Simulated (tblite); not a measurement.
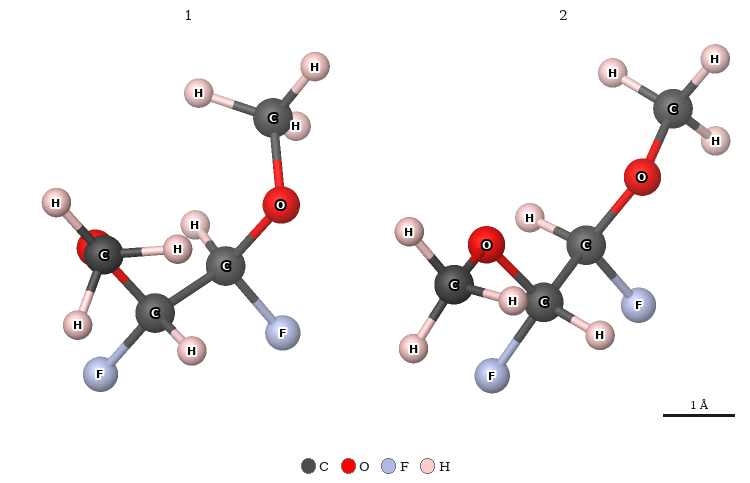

Two geometries of C₄H₈F₂O₂, drawn at one scale. One is the start of a relaxation, the other its converged end. The picture is a ball-and-stick view, seen from a free direction.

All numbers below come from tblite, GFN2-xTB geometry optimisation, gas phase. 

Which of the two is the end point?

Structure 2 is the relaxed one. The largest moves after the best rigid fit, 1.08 Å, are those of H atoms. By element the largest moves are H 1.08 Å, C 0.60 Å, F 0.56 Å, O 0.48 Å. Among the contacts that change: C–C 1.484 → 1.533 Å, C–O 1.394 → 1.362 Å, C–H 1.120 → 1.093 Å, C–O 1.401 → 1.421 Å. Bond angles that change, for instance: C–O–C 105.1° → 114.3°, O–C–H 106.6° → 113.7°, F–C–H 110.8° → 105.8°. Groups turn about C–O by about 50°, C–O by about 45°. After 102 geometry steps the energy has fallen by 0.680 eV.

Cost: the GFN2-xTB geometry optimisation behind this (16 atoms in its input) needed 0.54 s (wall time) on one thread of Arm Neoverse V1, with a peak memory of 0.18 GiB. The host was shared with other jobs, which can slow a run.
